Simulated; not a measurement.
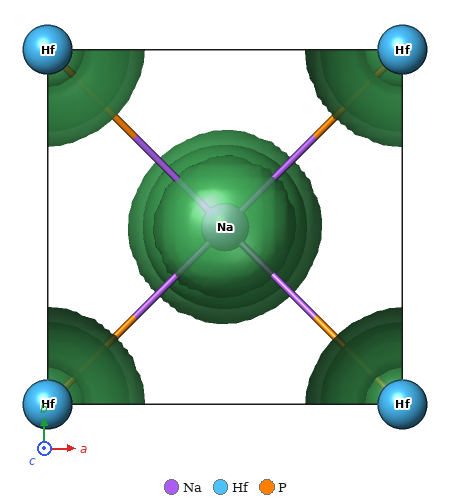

Figure 1: Na$_{2}$HfP$_{2}$. Isosurface of the valence charge density (pseudo) at 0.5 e/Å³ (green), seen along the c axis. Sticks mark near contacts.

Space group I4/mmm; a cell that goes back to a database of computed crystals (as listed there, or changed since), not necessarily the ambient phase; started from the K2NiO2-139 prototype, which need not be the ambient phase.

Theory: DFT, PBEsol, plane waves, PAW.

In a PAW calculation such maps are meaningful between the atoms, not at the nuclei.

> Which contacts does the surface bridge?

At this value the density breaks into separate islands; it holds about 75 % of the electrons treated as valence (semicore included). It bridges the sampled Hf–P (2.39 Å) contacts, where the density stays above the isovalue. It is pinched off along the sampled Na–P (2.80 Å) and Na–P (3.04 Å) contacts. On the grid the lowest density along these lines, outside the cores, is 0.63 e/Å³ (Hf–P, 2.39 Å), 0.1 e/Å³ (Na–P, 2.80 Å) and 0.07 e/Å³ (Na–P, 3.04 Å).

The PBEsol relaxation behind this (5 atoms in its input) took 59 s of wall time on 2 threads of AMD EPYC 9R45 (Zen 5), with a peak memory of 0.63 GiB. Command: `dft run input.yaml --threads 2 --pin off --max-ram 2211MiB --backend cpu --events-out ev --progress --plain --runs-dir out`. The host was shared with other jobs. The program was a development build.
